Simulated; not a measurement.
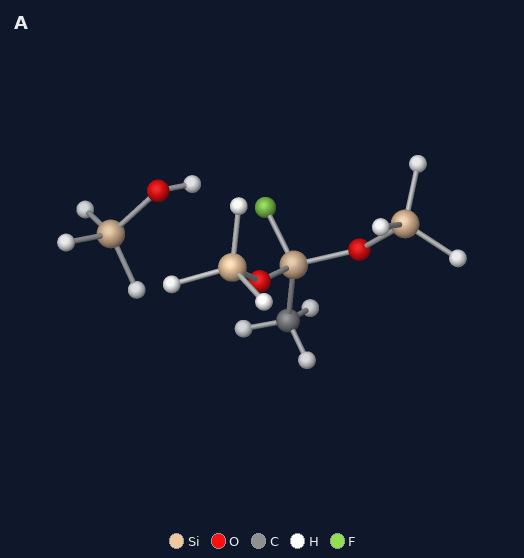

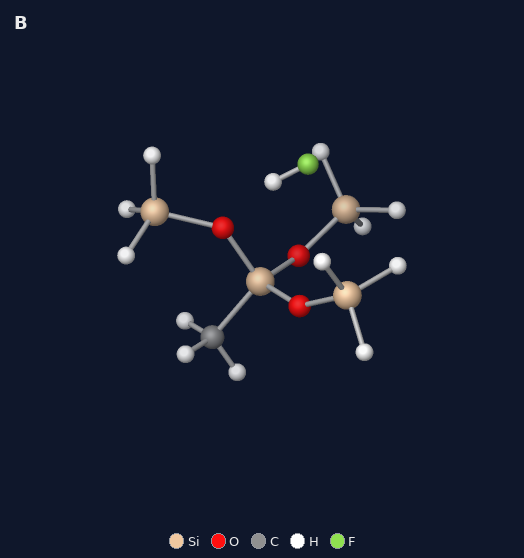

2 stationary structures of one formula. Geometries: PBE0-D4/def2-TZVP. Electronic energies: CCSD(T)/CBS (MP2 limit from def2-TZVPP and def2-QZVPP plus CCSD(T) − MP2), without zero-point energy. No frequency run is at hand to confirm each as a minimum. Each is one conformer, not always the lowest.

### Which structure is the most stable?

A is lowest; B lies 16.9 kJ/mol above it (a minimum).
